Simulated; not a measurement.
# Band gap of AlAs (honeycomb monolayer) from density functionals to GW

Wanted: a ladder of band gaps for AlAs (honeycomb monolayer), cheapest first.

Program: an electronic-structure code. Level of theory: density functionals, hybrids and G0W0, plane waves, PAW. Results are calculated unless marked as measured.

**1. The structure**

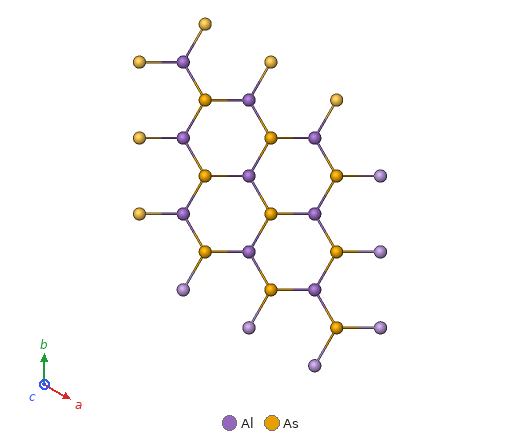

The cell as given, from above (aluminium purple, arsenic orange). 3×3×1 cells are drawn. Some periodic images of atoms are drawn too.

The cell holds 2 atoms: 1 Al and 1 As. Cell: a = 4.057 Å, b = 4.057 Å, c = 24.100 Å, α = 90.0°, β = 90.0°, γ = 120.0°. Vacuum lies along c.

The structure was relaxed with PBE. The runs that relaxed it are not among those shown. The Coulomb interaction is cut off across the vacuum.

**2. PBE on the 6×6×1 mesh**

The cheap functional maps the bands first; the places of the edges decide which points the dearer methods must see.

This step: DFT, PBE, plane waves, PAW; PAW set soft_1.

Input file input.yaml:

```yaml
crystal:
  lattice:
    - [4.0571401681, 0.0, 0.0]
    - [-2.0285700841, 3.5135864523, 0.0]
    - [0.0, 0.0, 24.1]
  atoms:
    - { symbol: Al, position: [0.3333333333, 0.6666666667, 0.4909460612] }
    - { symbol: As, position: [0.6666666667, 0.3333333333, 0.5090539388] }
  periodic: [true, true, false]
kpoints:
  mp_grid: { grid: [6, 6, 1] }
  band_path:
    path:
      - [0, 0, 0]
      - [0.5, 0, 0]
      - [0.3333333333333, 0.3333333333333, 0]
      - [0, 0, 0]
    npoints: 10
hamiltonian:
  xc: pbe
  pseudopotentials: { kind: paw, paw: { folder: soft_1 } }
scf:
  occupations: { method: fermi_dirac, width: 0.02 }
  n_extra_bands: 4
output:
  eigenvalues: true
  write_density: true
  write_potential: true
  elf: true
  volumetric_format: npy
```

On the command line:

```sh
$ dft run input.yaml --threads 8 --pin off --max-ram 17510MiB --backend cpu --events-out ev --progress --plain --runs-dir out
```

Numbers of over 12 decimals in the logs are rounded to 6 here.

Log:

```text
scf.n_extra_bands = 4 over 9 filled bands (N_el = 18.0): the run solves 13 bands
Engine: dft, aarch64-unknown-linux-gnu
Pseudopotentials: kind: paw
Pseudopotential: Al, paw, valence charge 3, recommended cutoff 420 eV (normal), soft_1/Al.paw
Pseudopotential: As, paw, valence charge 15, recommended cutoff 420 eV (normal), soft_1/As.paw
Functional definition: PBE
  parameter kappa = 0.804
  parameter beta = 0.066725
  exchange = pbe_x(kappa = kappa, mu = beta*pi^2/3)
  correlation = pbe_c(beta = beta)
Crystal: 2 atoms, lattice volume = 343.548 Å³
Basis set: ecut = 420 eV, 6681 PW (Γ)
Bands: 13, of which v1, the nominal top of the filled ones, is band 9 counted from 1 (8 counted from 0)
Symmetry: 6 space group operations
Space group: P3m1 (ITA 156), of the structure as read, at distance tolerance 7.0e-5 Å
k-points: 7 of 36 (time reversal used)
Non-local potential: Al, projectors of the file, l = 0: 2, l = 1: 2, l = 2: 1
Non-local potential: As, projectors of the file, l = 0: 2, l = 1: 2, l = 2: 3, l = 3: 1
PAW form: soft (Blöchl's): semilocal exchange-correlation on the pseudo side does not see the compensation charge
PAW one-centre angular grid: Al, 110 points (default); XC on 64 Gauss nodes
PAW one-centre angular grid: As, 590 points (default); XC on 64 Gauss nodes
Initial density: superposition of atomic densities (neutral atoms: chi_scale 0, normalization atom)
Initial wavefunctions: pseudopotential atomic-orbital guess
Functional: x = pbe(κ = 0.804, μ = 0.219515), c = pbe(β = 0.066725)
SCF iter   1: F=—  HF=-5394.075102 eV  |F-HF|=—  |Δ(HF+E_count)|=         —  Δρ=1.57e-2  dr2=1.73e0  ethr=3.10e-3  ⟨swp⟩=10.7  Hψ=815  notcnv=0
preconditioner: auto → none  [insulator: Δε(μ)=1.932 eV  Ē_g=9.303 eV  σ=0.020 eV  W_gap=1.00  n_scr=12 (ndim 8)  ℏωp=5.7 eV  f_vac=0.769  D(μ)=0.00/eV (n_scr^D=0)  ε∞_Penn≈1.4]
SCF iter   2: F=—  HF=-5393.761253 eV  |F-HF|=—  |Δ(HF+E_count)|=   3.14e-1  Δρ=7.69e-3  dr2=7.69e-1  ethr=3.10e-3  ⟨swp⟩=4.4  Hψ=258  notcnv=0
SCF iter   3: F=—  HF=-5393.666272 eV  |F-HF|=—  |Δ(HF+E_count)|=   9.50e-2  Δρ=4.81e-3  dr2=2.92e-1  ethr=3.10e-3  ⟨swp⟩=4.1  Hψ=327  notcnv=0
SCF iter   4: F=—  HF=-5393.617726 eV  |F-HF|=—  |Δ(HF+E_count)|=   4.85e-2  Δρ=2.40e-3  dr2=4.46e-2  ethr=1.62e-3  ⟨swp⟩=3.1  Hψ=177  notcnv=0
SCF iter   5: F=—  HF=-5393.609531 eV  |F-HF|=—  |Δ(HF+E_count)|=   8.19e-3  Δρ=6.30e-4  dr2=1.98e-3  ethr=2.48e-4  ⟨swp⟩=2.9  Hψ=167  notcnv=0
SCF iter   6: F=—  HF=-5393.609350 eV  |F-HF|=—  |Δ(HF+E_count)|=   1.82e-4  Δρ=1.14e-4  dr2=6.08e-5  ethr=1.10e-5  ⟨swp⟩=2.7  Hψ=165  notcnv=0
SCF iter   7: F=—  HF=-5393.609370 eV  |F-HF|=—  |Δ(HF+E_count)|=   2.09e-5  Δρ=2.42e-5  dr2=1.52e-6  ethr=3.38e-7  ⟨swp⟩=2.7  Hψ=130  notcnv=0
SCF iter   8: F=-5393.609371 eV  HF=-5393.609371 eV  |F-HF|=3.38e-9  |Δ(HF+E_count)|=   3.36e-7  Δρ=2.14e-6  dr2=2.54e-8  ethr=5.56e-10  ⟨swp⟩=6.3  Hψ=559  notcnv=0
SCF 1 converged in 8 iterations: F = -5393.609371 eV  dr2 = 2.54e-8
[...]
NSCF: frozen V_eff on 31 k-points
WARN: The output density's exchange-correlation potential varies sharply where the density is thin. Do not read a vacuum level from v_tot or v_xc, or from such a field of the output density. On a cell that repeats whose density bears no net charge and no dipole along the vacuum's axis use v_es (v_loc + v_h of the components); under efield.dipole_correction with no amplitude use v_es + v_field, which holds any externa [...]
SCF converged after 8 iterations
Free energy (F): -5393.609371 eV
Harris-Foulkes:  -5393.609371 eV  (|F-HF|=3.38e-9)
Internal energy: -5393.609371 eV  (E = F + TS)
E sigma→0 (E₀):  -5393.609371 eV
Fermi energy:    -4.335522 eV
--- Per-component energies (eV) ---
  E_band       = -469.123974
  E_kinetic    = 118.261535
  E_local      = -13446.790643  (includes V_loc(G=0)·N_el)
  E_nonlocal   = -383.052352
  E_hartree    = 6729.574958
  E_xc         = -106.613324
  E_vxc        = -100.833577  (∫ρ·V_xc dr)
  E_paw        = -2482.896369  (= ΣΔE_a)
  E_vpaw       = -115.853532  (= ΣTr[D̂ρ^β])
  E_aug_tail   = -0.000008  (compensation charges beyond the density's cutoff)
  E_ewald      = 4177.906832
  E_smearing   = -0.000000  (= −TS)
  E_closure    = 0.000000  (closes the sum)
  Σ components = -5393.609371   (vs F -5393.609371, Δ=0.00e0)
--- Band table (eV; the first three rows and the last of 7) ---
  k-point 0: bands = [... 5 lower, -16.0541, -7.2230, -5.7752, -5.7752, -3.4932, -1.4596, -0.4718, -0.4718]
  k-point 1: bands = [... 5 lower, -15.8400, -7.6028, -6.7592, -6.1149, -2.5094, -1.3186 (-1.3187°), -0.2741, 0.1627]
  k-point 2: bands = [... 5 lower, -15.3115, -9.4543, -6.6372, -6.1373, -2.7413, -1.9717, 0.1003, 1.0629]
  k-point 6: bands = [... 5 lower, -14.7866, -10.1217, -8.3967, -5.1917, -3.0313, -0.1576, 1.0718, 1.7462]
  ° read free of the cell's end (the report's vacuum.weakly_bound_levels)
```

Run time: 1.7 s. Hardware: 8 threads of Arm Neoverse V1, shared host; peak memory 0.58 GiB.

This step gave:

```
filled bands                    : 9
gap                             : 1.698 eV
valence top at                  : K
conduction bottom at            : Γ
least direct gap                : 2.160 eV
cell height                     : 24.1 Å
thickness between outer atoms   : 0.4364 Å
ionisation potential (top face) : 5.581 eV
electron affinity (top face)    : 3.883 eV
```

The gap is indirect, with the least direct gap 0.46 eV higher.

**3. PBE+SOC on the 6×6×1 mesh**

The many-body steps leave out spin-orbit coupling, so its effect is taken from a two-component run, with twice the bands.

This step: DFT, PBE with spin-orbit coupling, plane waves, PAW; PAW set soft_1.

input.yaml, the sections that differ from step 2:

```yaml
hamiltonian:
  xc: pbe
  pseudopotentials: { kind: paw_fr, paw: { folder: soft_1 } }
scf:
  occupations: { method: fixed }
  n_extra_bands: 8
magnetization:
  noncollinear: true
  spin_orbit: true
output:
  eigenvalues: true
# crystal, kpoints: as in step 2
```

Log:

```text
[...]
non-collinear run that drives no moment, with spin-orbit: no starting moment large enough to seed its density (crystal.atoms[].spin), no starting occupations that ask for one, no magnetisation constraint and no magnetic field, so the semilocal B_xc is pinned to zero
Crystal: 2 atoms, lattice volume = 343.548 Å³
Basis set: ecut = 420 eV, 6681 PW (Γ)
Bands: 26, of which v1, the nominal top of the filled ones, is band 18 counted from 1 (17 counted from 0)
Symmetry: 6 space group operations + 6 with time reversal
[...]
k-points: 7 of 36 (time reversal used)
Projection manifold: j_resolved (fully-relativistic pseudo-atomic orbitals)
[...]
SCF iter   1: F=—  HF=-5394.205332 eV  |F-HF|=—  |Δ(HF+E_count)|=         —  Δρ=1.58e-2  dr2=1.75e0  dr2_m=0.00e0 (ungated)  ethr=3.10e-3  |M|=0.00e0 ∫|m|=0.00e0 μB  |m|>n=0.0e0 m-floor=0.0e0 τ_xc=0.0e0  β_m=0.30  ⟨swp⟩=8.3  Hψ=912  notcnv=0  defer=26
[...]
SCF converged after 9 iterations
Magnetization: |M| = 0.0000 μB,  M = (+0.0000, +0.0000, +0.0000) μB
Absolute magnetization: 0.0000 μB (∫|m|)
  site 0: m = (+0.0000, +0.0000, +0.0000) μB, |m| = 0.0000 μB  (R = 0.98 Å)
  site 1: m = (+0.0000, +0.0000, +0.0000) μB, |m| = 0.0000 μB  (R = 0.98 Å)
Free energy (F): -5393.737871 eV
[...]
Internal energy: -5393.737871 eV  (E = F + TS)
E sigma→0 (E₀):  -5393.737871 eV
Fermi energy:    -5.190367 eV
[...]
--- Band table (eV; the first three rows and the last of 7) ---
  k-point 0: bands = [... 14 lower, -5.8656, -5.8656, -5.6846, -5.6846, -3.4915, -3.4915, -1.4591 (-1.4594°), -1.4591 (-1.4594°), ... 4 higher]
  k-point 1: bands = [... 14 lower, -6.8143, -6.7151, -6.1134, -6.1045, -2.5379, -2.4803, -1.3186 (-1.3186°), -1.3181 (-1.3181°), ... 4 higher]
  k-point 2: bands = [... 14 lower, -6.6484, -6.6437, -6.1431, -6.1170, -2.7559, -2.7264, -1.9789, -1.9638, ... 4 higher]
  k-point 6: bands = [... 14 lower, -8.4514, -8.3462, -5.1939, -5.1904, -3.0391, -3.0234, -0.1671, -0.1478, ... 4 higher]
  ° read free of the cell's end (the report's vacuum.weakly_bound_levels)
```

It took 8.8 s on 8 threads; peak memory 1.3 GiB.

This step gave:

```
filled bands                    : 18
gap                             : 1.699 eV
valence top at                  : K
conduction bottom at            : Γ
least direct gap                : 2.151 eV
cell height                     : 24.1 Å
thickness between outer atoms   : 0.4364 Å
ionisation potential (top face) : 5.579 eV
electron affinity (top face)    : 3.881 eV
```

The gap is that of PBE.

**4. r2SCAN on the 6×6×1 mesh**

The meta-GGA depends on the orbitals through the kinetic-energy density, which usually opens the gap somewhat.

This step: DFT, r2SCAN, plane waves, PAW; PAW set soft_1.

input.yaml, the sections that differ from step 3:

```yaml
kpoints:
  mp_grid: { grid: [6, 6, 1] }
  band_path:
    path: [[0.0, 0.0, 0.0], [0.5, 0.0, 0.0], [0.3333333333, 0.3333333333, 0.0]]
    npoints: 1
hamiltonian:
  xc: r2scan
  pseudopotentials: { kind: paw, paw: { folder: soft_1 } }
scf:
  occupations: { method: fixed }
  n_extra_bands: 4
# crystal, output: as in step 3
# magnetization: removed
```

Log:

```text
[...]
Crystal: 2 atoms, lattice volume = 343.548 Å³
Basis set: ecut = 500 eV, 8769 PW (Γ), exchange–correlation on 120×120×720 points (64 copies of the dense FFT grid, shifted against one another)
Bands: 13, of which v1, the nominal top of the filled ones, is band 9 counted from 1 (8 counted from 0)
Symmetry: 6 space group operations
[...]
k-points: 7 of 36 (time reversal used)
[...]
k-point 0: bands = [... 5 lower, -16.6677, -7.4890, -5.9963, -5.9963, -3.1537, -1.1764, -0.2421, -0.2421]
  k-point 1: bands = [... 5 lower, -16.4422, -7.8050, -7.0104, -6.3468, -2.2613, -1.0620 (-1.0621°), 0.0219, 0.3683]
  k-point 2: bands = [... 5 lower, -15.8855, -9.7245, -6.8899, -6.3641, -2.5337, -1.7932, 0.4244, 1.2989]
  k-point 6: bands = [... 5 lower, -15.3326, -10.4081, -8.6956, -5.4015, -2.9219, 0.0626, 1.4758, 2.1001]
  ° read free of the cell's end (the report's vacuum.weakly_bound_levels)
[key lines of the parts left out:]
SCF converged after 8 iterations
Free energy (F): -5405.109976 eV
Fermi energy:    -5.401506 eV
```

Elapsed: 2.6 s, on 8 threads; peak memory 1.1 GiB.

Numbers from this step:

| Property | Result |
| --- | --- |
| gap | 2.248 eV |
| valence top at | K |
| conduction bottom at | Γ |
| least direct gap | 2.480 eV |
| ionisation potential (top face) | 5.843 eV |
| electron affinity (top face) | 3.596 eV |

The gap stands +0.55 eV against PBE.

**5. HSE06 on the 3×3×1 mesh**

The screened hybrid is the usual rung above semilocal functionals: a quarter of exact exchange, cut off beyond a few ångström.

This step: DFT, HSE06, plane waves, PAW; PAW set soft_1.

Edit input.yaml of step 4 so:

```diff
@@ -10,3 +10,3 @@
 kpoints:
-  mp_grid: { grid: [6, 6, 1] }
+  mp_grid: { grid: [3, 3, 1] }
   band_path:
@@ -15,3 +15,3 @@
 hamiltonian:
-  xc: r2scan
+  xc: hse06
   pseudopotentials: { kind: paw, paw: { folder: soft_1 } }
@@ -20,2 +20,3 @@
   n_extra_bands: 4
+  convergence: { dr2_threshold: 1.0e-10 }
 output:
```

Log:

```text
[...]
davidson cushion auto → on  (no smearing: the cushion is to keep the highest requested band from converging to the state above it; pin scf.eigensolver.cushion to override)
Crystal: 2 atoms, lattice volume = 343.548 Å³
Basis set: ecut = 420 eV, 6681 PW (Γ)
Bands: 13, of which v1, the nominal top of the filled ones, is band 9 counted from 1 (8 counted from 0)
Symmetry: 6 space group operations
[...]
k-points: 3 of 9 (time reversal used)
[...]
Internal energy: -5395.034332 eV  (E = F + TS)
E sigma→0 (E₀):  -5395.034332 eV
Fermi energy:    -5.569199 eV
[...]
--- Band table (eV) ---
  k-point 0: bands = [... 5 lower, -17.4957, -7.8247, -6.2590, -6.2590, -3.0284, -1.2629, -0.1297, 0.0169]
  k-point 1: bands = [... 5 lower, -16.6492, -10.2129, -7.1880, -6.5943, -2.3555, -1.6452, 0.2770, 1.1417]
  k-point 2: bands = [... 5 lower, -16.0426, -10.9825, -9.0533, -5.5692, -2.7436, 0.1217, 1.6450, 2.1842]
  the weakly bound empty levels are not read free of the cell's end (exact_exchange)
[key lines of the parts left out:]
Free energy (F): -5395.034332 eV
```

The job ended after 8.3 s (8 threads; peak memory 0.85 GiB; 47 s of CPU time).

Numbers from this step:

```
gap                             : 2.541 eV
valence top at                  : K
conduction bottom at            : Γ
least direct gap                : 2.826 eV
ionisation potential (top face) : 6.016 eV
electron affinity (top face)    : 3.476 eV
```

The gap stands +0.84 eV against PBE.

**6. PBE0 on the 3×3×1 mesh**

PBE0 differs from HSE06 by long-range exchange, so the pair shows what that tail is worth.

This step: DFT, PBE0, plane waves, PAW; PAW set soft_1.

Edit input.yaml of step 5 so:

```diff
@@ -15,3 +15,3 @@
 hamiltonian:
-  xc: hse06
+  xc: pbe0
   pseudopotentials: { kind: paw, paw: { folder: soft_1 } }
@@ -20,3 +20,2 @@
   n_extra_bands: 4
-  convergence: { dr2_threshold: 1.0e-10 }
 output:
```

Log:

```text
[...]
Crystal: 2 atoms, lattice volume = 343.548 Å³
Basis set: ecut = 420 eV, 6681 PW (Γ)
Bands: 13, of which v1, the nominal top of the filled ones, is band 9 counted from 1 (8 counted from 0)
Symmetry: 6 space group operations
[...]
k-points: 3 of 9 (time reversal used)
[...]
Internal energy: -5395.162497 eV  (E = F + TS)
E sigma→0 (E₀):  -5395.162497 eV
Fermi energy:    -5.926965 eV
[...]
--- Band table (eV) ---
  k-point 0: bands = [... 5 lower, -17.9257, -8.2467, -6.6276, -6.6276, -2.6781, -0.9674, -0.0010, 0.3909]
  k-point 1: bands = [... 5 lower, -17.0768, -10.6197, -7.5654, -6.9760, -1.9984, -1.2909, 0.5609, 1.2942]
  k-point 2: bands = [... 5 lower, -16.4687, -11.3968, -9.4459, -5.9270, -2.3953, 0.4713, 2.0233, 2.5466]
  the weakly bound empty levels are not read free of the cell's end (exact_exchange)
[key lines of the parts left out:]
Free energy (F): -5395.162497 eV
```

Wall time 8.6 s (8 threads); peak memory 0.85 GiB; 48 s of CPU time.

Numbers from this step:

- gap: 3.249 eV
- valence top at: K
- conduction bottom at: Γ
- least direct gap: 3.532 eV
- ionisation potential (top face): 6.377 eV
- electron affinity (top face): 3.128 eV

The gap stands +1.55 eV against PBE.

(Part 1 of 2 ends here.)

[Paths, hosts, dates, memory and timing lines, banners, echoed tables and standing remarks are left out of the program output.]

[Logs are printed without paths, hosts, clocks, repeated set-up lines and the standing remarks that a program may print on its own settings, such as how far it seeks lower states.]

[Runs of the session that timed out or met a known fault of the program may be left out.]

[Cells called generated may have been cut or substituted from an entry of the Crystallography Open Database or the Materials Project.]

[Hosts, paths, dates, database ids (printed as entryN), source tags and the programs' standing remarks are cut or masked in the printed files.]
